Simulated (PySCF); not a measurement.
**BF: changing the method**

Starting from one script, swap the method and compare what comes out for BF.

The runs use PySCF 2.14.0; each script names its method and basis.

## (1) Where the work starts

BF: 2 atoms, charge 0, spin multiplicity 1.

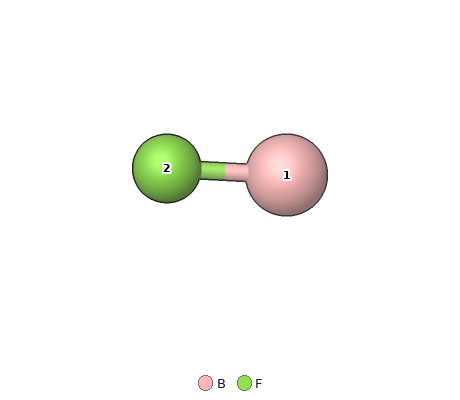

Start geometry, drawn with boron pink, fluorine green; atoms are numbered from 1 in the order of the file.

## (2) The base run

The input, input.py:

```python
from pyscf import gto, scf, cc

mol = gto.M(
    atom='B 0 0 0; F 0 0 1.287',
    basis='crenbl',
    ecp={'B': 'crenbl', 'F': 'crenbl'},
    charge=0,
    spin=0,
    verbose=4,
)
mf = scf.RHF(mol)
mf.kernel()
mycc = cc.CCSD(mf)
mycc.kernel()
mf.dip_moment()
print('orbital energies (hartree):', mf.mo_energy[..., max(0, mol.nelec[1]-3):mol.nelec[0]+3].round(4))
```

Launch:

```console
> OMP_NUM_THREADS=1 python input.py
```

What it wrote:

```text
PySCF version 2.14.0

[INPUT] verbose = 4
[INPUT] num. atoms = 2
[INPUT] num. electrons = 10
[INPUT] charge = 0
[INPUT] spin (= nelec alpha-beta = 2S) = 0
[INPUT] symmetry False subgroup None
[INPUT] Mole.unit = angstrom
[INPUT] Symbol           X                Y                Z      unit          X                Y                Z       unit  Magmom
[INPUT]  1 B      0.000000000000   0.000000000000   0.000000000000 AA    0.000000000000   0.000000000000   0.000000000000 Bohr   0.0
[INPUT]  2 F      0.000000000000   0.000000000000   1.287000000000 AA    0.000000000000   0.000000000000   2.432077522315 Bohr   0.0

nuclear repulsion = 8.63459318517483
number of shells = 16
number of NR pGTOs = 32
number of NR cGTOs = 32
basis = crenbl
ecp = {'B': 'crenbl', 'F': 'crenbl'}

******** <class 'pyscf.scf.hf.RHF'> ********
method = RHF
initial guess = minao
damping factor = 0
level_shift factor = 0
DIIS = <class 'pyscf.scf.diis.CDIIS'>
diis_start_cycle = 1
diis_space = 8
diis_damp = 0
SCF conv_tol = 1e-09
SCF conv_tol_grad = None
SCF max_cycles = 50
direct_scf = True
direct_scf_tol = 1e-13
Set gradient conv threshold to 3.16228e-05
Initial guess from minao.
init E= -19.3847928531854
  HOMO = -0.302316508440185  LUMO = 0.0507675302636841  gap/eV = 9.60791
cycle= 1 E= -26.519396087364  delta_E= -7.13  |g|= 0.545  |ddm|= 1.36
  HOMO = -0.441386452306143  LUMO = 0.0662410676993282  gap/eV = 13.81325
cycle= 2 E= -26.5444987711992  delta_E= -0.0251  |g|= 0.277  |ddm|= 0.365
  HOMO = -0.420352655002659  LUMO = 0.0771512403442697  gap/eV = 13.53777
cycle= 3 E= -26.5549005828374  delta_E= -0.0104  |g|= 0.0623  |ddm|= 0.132
  HOMO = -0.415790112042316  LUMO = 0.0816921119544549  gap/eV = 13.53718
cycle= 4 E= -26.5554994078751  delta_E= -0.000599  |g|= 0.00576  |ddm|= 0.0296
  HOMO = -0.41588595544229  LUMO = 0.0812938362242125  gap/eV = 13.52895
cycle= 5 E= -26.5555206739205  delta_E= -2.13e-05  |g|= 0.00113  |ddm|= 0.0114
  HOMO = -0.415767806259252  LUMO = 0.0812526228420167  gap/eV = 13.52461
cycle= 6 E= -26.5555215915194  delta_E= -9.18e-07  |g|= 0.000275  |ddm|= 0.00273
  HOMO = -0.415783883615149  LUMO = 0.0812409315027535  gap/eV = 13.52473
cycle= 7 E= -26.5555216191015  delta_E= -2.76e-08  |g|= 2.61e-05  |ddm|= 0.00046
  HOMO = -0.415778972783286  LUMO = 0.0812450451148675  gap/eV = 13.52471
cycle= 8 E= -26.5555216193648  delta_E= -2.63e-10  |g|= 2.15e-06  |ddm|= 5.71e-05
  HOMO = -0.415779572876583  LUMO = 0.0812446076947056  gap/eV = 13.52472
Extra cycle  E= -26.5555216193669  delta_E= -2.13e-12  |g|= 7.41e-07  |ddm|= 5.81e-06
converged SCF energy = -26.5555216193669

******** <class 'pyscf.cc.ccsd.CCSD'> ********
CC2 = 0
CCSD nocc = 5, nmo = 32
max_cycle = 50
direct = 0
conv_tol = 1e-07
conv_tol_normt = 1e-05
diis_space = 6
diis_start_cycle = 0
diis_start_energy_diff = 1e+09
Init t2, MP2 energy = -26.7424054832125  E_corr(MP2) -0.186883863845632
Init E_corr(CCSD) = -0.186883863845818
cycle = 1  E_corr(CCSD) = -0.185405611201361  dE = 0.00147825264  norm(t1,t2) = 0.0688767
cycle = 2  E_corr(CCSD) = -0.196113909652415  dE = -0.0107082985  norm(t1,t2) = 0.027524
cycle = 3  E_corr(CCSD) = -0.19675002128985  dE = -0.000636111637  norm(t1,t2) = 0.0146103
cycle = 4  E_corr(CCSD) = -0.199278180795527  dE = -0.00252815951  norm(t1,t2) = 0.00679249
cycle = 5  E_corr(CCSD) = -0.199206084598393  dE = 7.20961971e-05  norm(t1,t2) = 0.000822274
cycle = 6  E_corr(CCSD) = -0.199170553415189  dE = 3.55311832e-05  norm(t1,t2) = 0.0001729
cycle = 7  E_corr(CCSD) = -0.199174463996563  dE = -3.91058137e-06  norm(t1,t2) = 4.93386e-05
cycle = 8  E_corr(CCSD) = -0.199175985901861  dE = -1.5219053e-06  norm(t1,t2) = 1.13395e-05
cycle = 9  E_corr(CCSD) = -0.199175583400009  dE = 4.02501852e-07  norm(t1,t2) = 3.8037e-06
cycle = 10  E_corr(CCSD) = -0.199175666214745  dE = -8.2814736e-08  norm(t1,t2) = 1.49501e-06
CCSD converged
E(CCSD) = -26.75469728558164  E_corr = -0.1991756662147454
Dipole moment(X, Y, Z, Debye):  0.00000,  0.00000,  0.27410
orbital energies (hartree): [-0.7368 -0.7368 -0.4158  0.0812  0.0812  0.157 ]
```

Wall time 0.68 s (1 thread of Intel Xeon 6975P-C, shared host); peak memory 0.11 GiB.

In short: E(SCF) = -26.555522 Eh, 8 cycles, E(CCSD) − E(SCF) = -0.19918 Eh, μ = 0.27 D (of the SCF density).

The bond length is a typed value, not an optimised one.

## (3) UHF

Edit 1 changes SCF type: RHF → UHF.

The input, input.py:

```python
from pyscf import gto, scf, cc

mol = gto.M(
    atom='B 0 0 0; F 0 0 1.287',
    basis='crenbl',
    ecp={'B': 'crenbl', 'F': 'crenbl'},
    charge=0,
    spin=0,
    verbose=4,
)
mf = scf.UHF(mol)
mf.kernel()
mycc = cc.CCSD(mf)
mycc.kernel()
mf.dip_moment()
print('orbital energies (hartree):', [e[max(0, n-3):n+3].round(4) for e, n in zip(mf.mo_energy, mol.nelec)])
```

Launch:

```console
> OMP_NUM_THREADS=1 python input.py
```

What it wrote:

```text
[... 20 set-up lines left out, the same as in an earlier log ...]
******** <class 'pyscf.scf.uhf.UHF'> ********
method = UHF
[... 12 set-up lines left out, the same as in an earlier log ...]
number electrons alpha = 5  beta = 5
[... 1 set-up line left out, the same as in an earlier log ...]
init E= -19.4124591353317
[... the frontier-level lines of each cycle are left out ...]
cycle= 1 E= -26.5195176060877  delta_E= -7.11  |g|= 0.384  |ddm|= 0.944
cycle= 2 E= -26.5445355185061  delta_E= -0.025  |g|= 0.196  |ddm|= 0.254
cycle= 3 E= -26.5549091829614  delta_E= -0.0104  |g|= 0.0436  |ddm|= 0.0932
cycle= 4 E= -26.5554999314174  delta_E= -0.000591  |g|= 0.00399  |ddm|= 0.0205
cycle= 5 E= -26.5555204847413  delta_E= -2.06e-05  |g|= 0.000846  |ddm|= 0.00789
cycle= 6 E= -26.5555215310374  delta_E= -1.05e-06  |g|= 0.000262  |ddm|= 0.00193
cycle= 7 E= -26.5555216057785  delta_E= -7.47e-08  |g|= 8.74e-05  |ddm|= 0.000396
cycle= 8 E= -26.5555216180019  delta_E= -1.22e-08  |g|= 2.82e-05  |ddm|= 0.000147
cycle= 9 E= -26.5555216193588  delta_E= -1.36e-09  |g|= 2.69e-06  |ddm|= 5.36e-05
cycle= 10 E= -26.5555216193667  delta_E= -7.88e-12  |g|= 5.07e-07  |ddm|= 5.57e-06
Extra cycle  E= -26.555521619367  delta_E= -2.98e-13  |g|= 2.67e-07  |ddm|= 1.18e-06
converged SCF energy = -26.555521619367  <S^2> = 9.343637e-13  2S+1 = 1

******** <class 'pyscf.cc.uccsd.UCCSD'> ********
CC2 = 0
CCSD nocc = (np.int64(5), np.int64(5)), nmo = (32, 32)
max_cycle = 50
direct = 0
conv_tol = 1e-07
conv_tol_normt = 1e-06
diis_space = 6
diis_start_cycle = 0
diis_start_energy_diff = 1e+09
Init t2, MP2 energy = -0.186883848649819
Init E_corr(UCCSD) = -0.186883848649885
cycle = 1  E_corr(UCCSD) = -0.185405611654464  dE = 0.001478237  norm(t1,t2) = 0.0914522
cycle = 2  E_corr(UCCSD) = -0.196113907299994  dE = -0.0107082956  norm(t1,t2) = 0.0339977
cycle = 3  E_corr(UCCSD) = -0.19669029617679  dE = -0.000576388877  norm(t1,t2) = 0.0186383
cycle = 4  E_corr(UCCSD) = -0.199254522838489  dE = -0.00256422666  norm(t1,t2) = 0.00844748
cycle = 5  E_corr(UCCSD) = -0.199198432103738  dE = 5.60907348e-05  norm(t1,t2) = 0.00111119
cycle = 6  E_corr(UCCSD) = -0.199168491730884  dE = 2.99403729e-05  norm(t1,t2) = 0.000246887
cycle = 7  E_corr(UCCSD) = -0.199174790674548  dE = -6.29894366e-06  norm(t1,t2) = 6.49851e-05
cycle = 8  E_corr(UCCSD) = -0.199175877341965  dE = -1.08666742e-06  norm(t1,t2) = 1.60833e-05
cycle = 9  E_corr(UCCSD) = -0.199175608919928  dE = 2.68422037e-07  norm(t1,t2) = 5.29046e-06
cycle = 10  E_corr(UCCSD) = -0.199175659047141  dE = -5.01272136e-08  norm(t1,t2) = 1.96761e-06
cycle = 11  E_corr(UCCSD) = -0.19917573836348  dE = -7.93163387e-08  norm(t1,t2) = 6.12491e-07
UCCSD converged
E(UCCSD) = -26.75469735773048  E_corr = -0.19917573836348
Dipole moment(X, Y, Z, Debye):  0.00000,  0.00000,  0.27409
orbital energies (hartree): [array([-0.7368, -0.7368, -0.4158,  0.0812,  0.0812,  0.157 ]), array([-0.7368, -0.7368, -0.4158,  0.0812,  0.0812,  0.157 ])]
```

It took 0.94 s on 1 thread of Intel Xeon 6975P-C, shared host; peak memory 0.14 GiB.

Outcome: E(SCF) = -26.555522 Eh (no change), 10 cycles, E(CCSD) − E(SCF) = -0.19918 Eh, μ = 0.27 D (of the SCF density).

## (4) Polarisability

Edit 2 changes step after the SCF: ccsd → polarizability.

Changes to input.py since step 2:

```diff
@@ -1,2 +1,3 @@
-from pyscf import gto, scf, cc
+from pyscf import gto, scf
+from pyscf.prop.polarizability import rhf as pol
 
@@ -12,4 +13,4 @@
 mf.kernel()
-mycc = cc.CCSD(mf)
-mycc.kernel()
+print('polarizability (a.u.)')
+print(pol.Polarizability(mf).polarizability().round(4))
 mf.dip_moment()
```

Launch:

```console
> OMP_NUM_THREADS=1 python input.py
```

What it wrote, shortened:

```text
[lines on the frontier levels of each cycle are left out]
[... 36 set-up lines left out, the same as in an earlier log ...]
init E= -19.3847928531854
cycle= 1 E= -26.519396087364  delta_E= -7.13  |g|= 0.545  |ddm|= 1.36
cycle= 2 E= -26.5444987711992  delta_E= -0.0251  |g|= 0.277  |ddm|= 0.365
cycle= 3 E= -26.5549005828374  delta_E= -0.0104  |g|= 0.0623  |ddm|= 0.132
cycle= 4 E= -26.5554994078751  delta_E= -0.000599  |g|= 0.00576  |ddm|= 0.0296
cycle= 5 E= -26.5555206739205  delta_E= -2.13e-05  |g|= 0.00113  |ddm|= 0.0114
cycle= 6 E= -26.5555215915194  delta_E= -9.18e-07  |g|= 0.000275  |ddm|= 0.00273
cycle= 7 E= -26.5555216191015  delta_E= -2.76e-08  |g|= 2.61e-05  |ddm|= 0.00046
cycle= 8 E= -26.5555216193648  delta_E= -2.63e-10  |g|= 2.15e-06  |ddm|= 5.71e-05
Extra cycle  E= -26.5555216193669  delta_E= -2.13e-12  |g|= 7.41e-07  |ddm|= 5.81e-06
converged SCF energy = -26.5555216193669
polarizability (a.u.)
Isotropic polarizability 17.2343286945
Polarizability anisotropy 3.03861216943
[[18.2472  0.      0.    ]
 [ 0.     18.2472  0.    ]
 [ 0.      0.     15.2086]]
Dipole moment(X, Y, Z, Debye):  0.00000,  0.00000,  0.27410
orbital energies (hartree): [-0.7368 -0.7368 -0.4158  0.0812  0.0812  0.157 ]
```

Run time: 0.56 s. Hardware: 1 thread of Intel Xeon 6975P-C, shared host.

This run: E(SCF) = -26.555522 Eh (no change), 8 cycles, μ = 0.27 D, α(xx, yy, zz) = 18.2, 18.2, 15.2 bohr³.

## (5) EOM-EA

Edit 3 changes step after the SCF: ccsd → eomea; number of roots: none → 6.

Changes to input.py since step 2:

```diff
@@ -14,2 +14,4 @@
 mycc.kernel()
+e = mycc.eaccsd(nroots=6)[0]
+print('roots (eV) =', (e*27.211386).round(3))
 mf.dip_moment()
```

Launch:

```console
> OMP_NUM_THREADS=1 python input.py
```

What it wrote:

```text
[... 36 set-up lines left out, the same as in an earlier log ...]
init E= -19.3847928531854
  HOMO = -0.302316508440185  LUMO = 0.0507675302636841  gap/eV = 9.60791
cycle= 1 E= -26.519396087364  delta_E= -7.13  |g|= 0.545  |ddm|= 1.36
  HOMO = -0.441386452306143  LUMO = 0.0662410676993282  gap/eV = 13.81325
cycle= 2 E= -26.5444987711992  delta_E= -0.0251  |g|= 0.277  |ddm|= 0.365
  HOMO = -0.420352655002659  LUMO = 0.0771512403442697  gap/eV = 13.53777
cycle= 3 E= -26.5549005828374  delta_E= -0.0104  |g|= 0.0623  |ddm|= 0.132
  HOMO = -0.415790112042316  LUMO = 0.0816921119544549  gap/eV = 13.53718
cycle= 4 E= -26.5554994078751  delta_E= -0.000599  |g|= 0.00576  |ddm|= 0.0296
  HOMO = -0.41588595544229  LUMO = 0.0812938362242125  gap/eV = 13.52895
cycle= 5 E= -26.5555206739205  delta_E= -2.13e-05  |g|= 0.00113  |ddm|= 0.0114
  HOMO = -0.415767806259252  LUMO = 0.0812526228420167  gap/eV = 13.52461
cycle= 6 E= -26.5555215915194  delta_E= -9.18e-07  |g|= 0.000275  |ddm|= 0.00273
  HOMO = -0.415783883615149  LUMO = 0.0812409315027535  gap/eV = 13.52473
cycle= 7 E= -26.5555216191015  delta_E= -2.76e-08  |g|= 2.61e-05  |ddm|= 0.00046
  HOMO = -0.415778972783286  LUMO = 0.0812450451148675  gap/eV = 13.52471
cycle= 8 E= -26.5555216193648  delta_E= -2.63e-10  |g|= 2.15e-06  |ddm|= 5.71e-05
  HOMO = -0.415779572876583  LUMO = 0.0812446076947056  gap/eV = 13.52472
Extra cycle  E= -26.5555216193669  delta_E= -2.13e-12  |g|= 7.41e-07  |ddm|= 5.81e-06
converged SCF energy = -26.5555216193669

******** <class 'pyscf.cc.ccsd.CCSD'> ********
CC2 = 0
CCSD nocc = 5, nmo = 32
max_cycle = 50
direct = 0
conv_tol = 1e-07
conv_tol_normt = 1e-05
diis_space = 6
diis_start_cycle = 0
diis_start_energy_diff = 1e+09
Init t2, MP2 energy = -26.7424054832125  E_corr(MP2) -0.186883863845632
Init E_corr(CCSD) = -0.186883863845818
cycle = 1  E_corr(CCSD) = -0.185405611201361  dE = 0.00147825264  norm(t1,t2) = 0.0688767
cycle = 2  E_corr(CCSD) = -0.196113909652415  dE = -0.0107082985  norm(t1,t2) = 0.027524
cycle = 3  E_corr(CCSD) = -0.19675002128985  dE = -0.000636111637  norm(t1,t2) = 0.0146103
cycle = 4  E_corr(CCSD) = -0.199278180795527  dE = -0.00252815951  norm(t1,t2) = 0.00679249
cycle = 5  E_corr(CCSD) = -0.199206084598393  dE = 7.20961971e-05  norm(t1,t2) = 0.000822274
cycle = 6  E_corr(CCSD) = -0.199170553415189  dE = 3.55311832e-05  norm(t1,t2) = 0.0001729
cycle = 7  E_corr(CCSD) = -0.199174463996563  dE = -3.91058137e-06  norm(t1,t2) = 4.93386e-05
cycle = 8  E_corr(CCSD) = -0.199175985901861  dE = -1.5219053e-06  norm(t1,t2) = 1.13395e-05
cycle = 9  E_corr(CCSD) = -0.199175583400009  dE = 4.02501852e-07  norm(t1,t2) = 3.8037e-06
cycle = 10  E_corr(CCSD) = -0.199175666214745  dE = -8.2814736e-08  norm(t1,t2) = 1.49501e-06
CCSD converged
E(CCSD) = -26.75469728558164  E_corr = -0.1991756662147454

******** <class 'pyscf.cc.eom_rccsd.EOMEA'> ********
max_space = 20
max_cycle = 50
conv_tol = 1e-07
partition = None
EOM-CCSD root 0 E = 0.06678955927538842  qpwt = 0.480826  conv = True
EOM-CCSD root 1 E = 0.06678955927538842  qpwt = 0.480826  conv = True
EOM-CCSD root 2 E = 0.1465335726487311  qpwt = 0.983099  conv = True
EOM-CCSD root 3 E = 0.201573148069332  qpwt = 0.943989  conv = True
EOM-CCSD root 4 E = 0.2803298230868834  qpwt = 2.58831e-30  conv = True
EOM-CCSD root 5 E = 0.3028431496736027  qpwt = 0.0280469  conv = True
roots (eV) = [1.817 1.817 3.987 5.485 7.628 8.241]
Dipole moment(X, Y, Z, Debye):  0.00000,  0.00000,  0.27410
orbital energies (hartree): [-0.7368 -0.7368 -0.4158  0.0812  0.0812  0.157 ]
```

It took 0.89 s on 1 thread of Intel Xeon 6975P-C, shared host.

Outcome: E(SCF) = -26.555522 Eh (no change), 8 cycles, E(CCSD) − E(SCF) = -0.19918 Eh, μ = 0.27 D, attachment roots 1.817, 1.817, 3.987, 5.485, 7.628 eV.

Positive EA roots mean that the added electron is unbound.

(Continued in part 2 of 3.)
